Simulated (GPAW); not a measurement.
# ZrS2 (2H monolayer): G0W0 with GPAW, start to end, part 2 of 2

Wanted: ground state, empty states, screening and self-energy for ZrS2 (2H monolayer).

GPAW 26.7.0; LDA and many-body steps on it, plane waves. Known limits of the many-body steps: not at the basis limit; no spin-orbit coupling.

So far. Step 4 (Bands along the symmetry lines): The gap is 0.834 eV, −0.066 eV from the run before at this level. Step 5 (Empty states on the mesh, 12×12×1 mesh, 259 bands): On this mesh the gap is 0.901 eV.

### Step 6. Screening and self-energy, 12×12×1 mesh, 116 bands, screening to 48 eV

Now the one-shot GW correction: screening in the RPA, then the self-energy of the levels asked for.

This step: G0W0 on LDA, plane waves, PAW.

The input, run.py:

```python
import json
import numpy as np
from gpaw.mpi import world
from gpaw.response.g0w0 import G0W0

gw = G0W0('full.gpw',
    filename='gw',
    kpts=[0, 2, 6, 12],
    bands=(10, 14),
    ecut=48,
    nbands=116,
    truncation='2D',
    integrate_gamma='sphere',
    q0_correction=True,
    frequencies={'type': 'nonlinear', 'domega0': 0.15, 'omega2': 15.0},
    eta=0.1,
    nblocksmax=True)
gw.calculate()
res = {mode: {k: v for k, v in r.items() if k != 'sigma_eskwn'}
       for mode, r in gw.all_results.items()}

if world.rank == 0:
    with open('result.json', 'w') as f:
        json.dump(res, f, default=lambda x: x.tolist())
```

Started as:

```sh
$ mpirun -n 8 gpaw python run.py
```

Numbers of over 12 decimals in the logs are rounded to 6 here.

The log of the run:

```text
Using integrator: PointIntegrator
NonLinearFrequencyDescriptor(from 0.000 to 95.411 eV, 176 points)
Nonperiodic BCs:  [False False  True]
Using integrator: PointIntegrator
NonLinearFrequencyDescriptor(from 0.000 to 95.411 eV, 176 points)
Nonperiodic BCs:  [False False  True]
Applying analytical 2D correction to W:
    Evaluating Gamma point contribution to W on a 13x13x1 grid
  ___  _ _ _
 |   || | | |
 | | || | | |
 |__ ||_____|
 |___|

BZ k-points: Symmetries present (total): 12

  [... matrices ...]
144 k-points: 12 x 12 x 1 Monkhorst-Pack grid + [1/24,1/24,0.000000]
19 k-points in the irreducible part of the Brillouin zone
       k-points in crystal coordinates                weights
   0:    -0.00000000   -0.00000000    0.00000000          1/144
   1:     0.08333333   -0.00000000    0.00000000          6/144
   2:     0.16666667   -0.08333333    0.00000000          6/144
   3:     0.16666667   -0.00000000    0.00000000          6/144
   4:     0.25000000   -0.08333333    0.00000000         12/144
   5:     0.25000000   -0.00000000    0.00000000          6/144
   6:     0.33333333   -0.16666667    0.00000000          6/144
   7:     0.33333333   -0.08333333    0.00000000         12/144
   8:     0.33333333   -0.00000000    0.00000000          6/144
   9:     0.33333333    0.33333333    0.00000000          2/144
          ...
  18:     0.50000000    0.50000000    0.00000000          3/144

Distributing spins, k-points and bands (1 x 4 x 4) over 1 process
Number of blocks: 8

Quasi particle states:
k-points (IBZ indices): [0, 2, 6, 12]
Band range: (10, 14)
  [... matrices ...]
Computational parameters:
Plane wave cut-off: 48 eV
Number of bands: 116
Coulomb cutoff: 2D
Broadening: 0.1 eV

fxc modes: GW
Kernel: RPA
Using full-frequency real axis integration
Summing all q:

Calculating screened Coulomb potential
2D Coulomb truncation
NonLinearFrequencyDescriptor(from 0.000 to 95.411 eV, 176 points)
Removing empty qpoint cache files...

Calculating chi0 body with:
    Ground state adapter containing:
    Number of spins: 1
    Number of kpoints: 144
    Number of irreducible kpoints: 19
    Number of completely occupied states: 12
    Number of partially occupied states: 12
    Occupied states memory: 4.271484375 M / cpu

    Linear response parametrization:
    q_c: [-2.0816681711721685e-17, -2.0816681711721685e-17, 0.0]
    Number of frequency points: 176
    Planewave cutoff: 48.0
    Number of bands: 116
    Number of planewaves: 95
    Broadening (eta): 0.1
    comm.size: 8
    kncomm.size: 1
    blockcomm.size: 8

    Memory estimate of potentially large arrays:
        chi0_wGG: 3.029633 M / cpu
Integrating chi0 body.

Symmetries of q_c:
    Direct symmetries (Uq -> q): 12
    Indirect symmetries (TUq -> q): 12
In total 24 allowed symmetries.

  [... matrices ...]
19 groups of equivalent kpoints. 86.805556% reduction.

Integral kind: spectral function
Integrating chi0 head and wings.

Symmetries of q_c:
    Direct symmetries (Uq -> q): 12
    Indirect symmetries (TUq -> q): 12
In total 24 allowed symmetries.

  [... matrices ...]
19 groups of equivalent kpoints. 86.805556% reduction.

Integral kind: spectral function wings

Calculating chi0 body with:
    Ground state adapter containing:
    Number of spins: 1
    Number of kpoints: 144
    Number of irreducible kpoints: 19
    Number of completely occupied states: 12
    Number of partially occupied states: 12
[... the further q-points ...]

Results:
f:      Occupation numbers
eps:     KS-eigenvalues [eV]
vxc:     KS vxc [eV]
exx:     Exact exchange [eV]
sigma:   Self-energies [eV]
dsigma:  Self-energy derivatives
Z:       Renormalization factors
qp:      QP-energies [eV]

k-point 0 (0): (-0.000, -0.000, 0.000)                GW
band       f     eps     vxc     exx   sigma  dsigma       Z      qp
                                                                   GW
  10   1.000  -2.473 -16.399 -18.322   1.931  -0.389   0.720  -2.467
  11   1.000  -2.346 -14.274 -16.993   2.236  -0.417   0.706  -2.686
  12   0.000   0.413 -15.375  -9.670  -3.820  -0.443   0.693   1.719
  13   0.000   2.008 -16.852 -11.565  -3.203  -0.356   0.737   3.546

k-point 1 (2): (0.167, -0.083, 0.000)                GW
band       f     eps     vxc     exx   sigma  dsigma       Z      qp
                                                                   GW
  10   1.000  -2.895 -16.038 -18.192   2.108  -0.419   0.705  -2.927
  11   1.000  -1.961 -15.220 -17.671   2.087  -0.387   0.721  -2.223
  12   0.000  -0.023 -15.646 -10.121  -3.643  -0.399   0.715   1.322
  13   0.000   1.933 -16.154 -10.493  -3.676  -0.359   0.736   3.393

k-point 2 (6): (0.333, -0.167, 0.000)                GW
band       f     eps     vxc     exx   sigma  dsigma       Z      qp
                                                                   GW
  10   1.000  -3.046 -15.547 -17.907   2.139  -0.411   0.709  -3.203
  11   1.000  -1.971 -15.482 -18.000   2.168  -0.397   0.716  -2.222
  12   0.000  -0.865 -15.213 -10.001  -3.369  -0.375   0.727   0.476
  13   0.000   1.825 -15.925 -10.045  -3.856  -0.344   0.744   3.331

k-point 3 (12): (0.417, -0.000, 0.000)                GW
band       f     eps     vxc     exx   sigma  dsigma       Z      qp
                                                                   GW
  10   1.000  -2.513 -15.921 -18.196   2.056  -0.395   0.717  -2.670
  11   1.000  -2.328 -15.312 -17.950   2.303  -0.423   0.703  -2.563
  12   0.000  -1.061 -14.233  -9.616  -3.041  -0.344   0.744   0.112
  13   0.000   2.256 -18.283 -11.426  -4.429  -0.432   0.698   3.952
```

Wall time 4.3 min (8 MPI ranks of Arm Neoverse V1, shared host); peak memory 3.9 GiB.

This step gave:

* G0W0 gap on the mesh: 2.334 eV
* least direct G0W0 gap on the computed points: 2.676 eV
* Z at the valence top: 0.7159
* Z at the conduction bottom: 0.7442
* starting gap on the mesh: 0.9006 eV
* k of the valence top: 0.3333, -0.1667, 0
* k of the conduction bottom: 0.4167, 0, 0

The gap on the mesh goes from 0.90 eV to 2.33 eV, a correction of +1.43 eV.

Limits: finite bands, cutoff and mesh; no spin-orbit coupling. v1 is the top filled band, c1 the lowest empty one. The levels before and after the correction (eV, zero at the valence-band top of each column):

|  | conduction bottom | valence top |
| --- | --- | --- |
| Kohn-Sham | 0.90 | 0.00 |
| G0W0 | 2.33 | 0.00 |

|  | level | energy (eV) |
| --- | --- | --- |
| Kohn-Sham | (0.333 -0.167 0) v2 | -1.085 |
| Kohn-Sham | (0.333 -0.167 0) v1 | -0.010 |
| Kohn-Sham | (0.333 -0.167 0) c1 | 1.096 |
| Kohn-Sham | (0.333 -0.167 0) c2 | 3.786 |
| Kohn-Sham | (0.417 0 0) v2 | -0.552 |
| Kohn-Sham | (0.417 0 0) v1 | -0.367 |
| Kohn-Sham | (0.417 0 0) c1 | 0.901 |
| Kohn-Sham | (0.417 0 0) c2 | 4.217 |
| G0W0 | (0.333 -0.167 0) v2 | -0.982 |
| G0W0 | (0.333 -0.167 0) v1 | 0.000 |
| G0W0 | (0.333 -0.167 0) c1 | 2.697 |
| G0W0 | (0.333 -0.167 0) c2 | 5.552 |
| G0W0 | (0.417 0 0) v2 | -0.449 |
| G0W0 | (0.417 0 0) v1 | -0.342 |
| G0W0 | (0.417 0 0) c1 | 2.334 |
| G0W0 | (0.417 0 0) c2 | 6.174 |

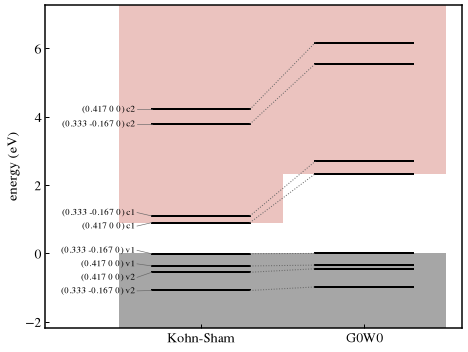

Levels before and after the correction. Shaded: valence and conduction bands.

### Step 7. Where the time went

Times are wall times on 8 MPI ranks of Arm Neoverse V1, shared host, good to a factor of about two.

| step | time | share | memory (GiB) |
| --- | --- | --- | --- |
| relaxation | 21 s | 5 % | 1.5 |
| ground state | 7.8 s | 2 % | 1.3 |
| bands along the symmetry lines | 9.3 s | 2 % | 1.3 |
| empty states on the mesh | 2 min | 29 % | 8.2 |
| screening and self-energy | 4.3 min | 62 % | 3.9 |

### Step 8. Results

```yaml
lda_gap: 0.83 eV, indirect
g0w0_gap_on_the_mesh: 2.33 eV
g0w0_gap_over_the_zone_rigid_shift: 2.27 eV
gw_settings: 12×12×1 mesh, 116 bands, screening to 48 eV, full frequency, Hilbert transform
known_limits: not at the basis limit; no spin-orbit coupling
```

G0W0 moves the gap on the mesh from 0.90 eV to 2.33 eV (+1.43 eV), with Z of 0.72 and 0.74 at the edges. The mesh misses the band edges by 0.07 eV in all; a rigid shift gives 2.27 eV for the zone. The dearest step here is «screening and self-energy». Bands and cutoff are finite, so the gap is not at the basis limit. The miss can reach some tenths of an eV and take either sign; the mesh is an error of its own. These stock PAW sets were not made for GW. A denser mesh or path gives a starting gap of 0.83 eV: the GW mesh misses a band edge, so its gaps are not the fundamental one. The many-body steps are scalar-relativistic: spin-orbit coupling is not in them.

[Paths, hosts, dates, memory and timing lines, banners, echoed tables and standing remarks are left out of the program output.]

[Logs are printed without paths, hosts, clocks, repeated set-up lines and the standing remarks that a program may print on its own settings, such as how far it seeks lower states.]

[Runs of the session that timed out or met a known fault of the program may be left out.]

[Hosts, paths, dates, database ids (printed as entryN), source tags and the programs' standing remarks are cut or masked in the printed files.]
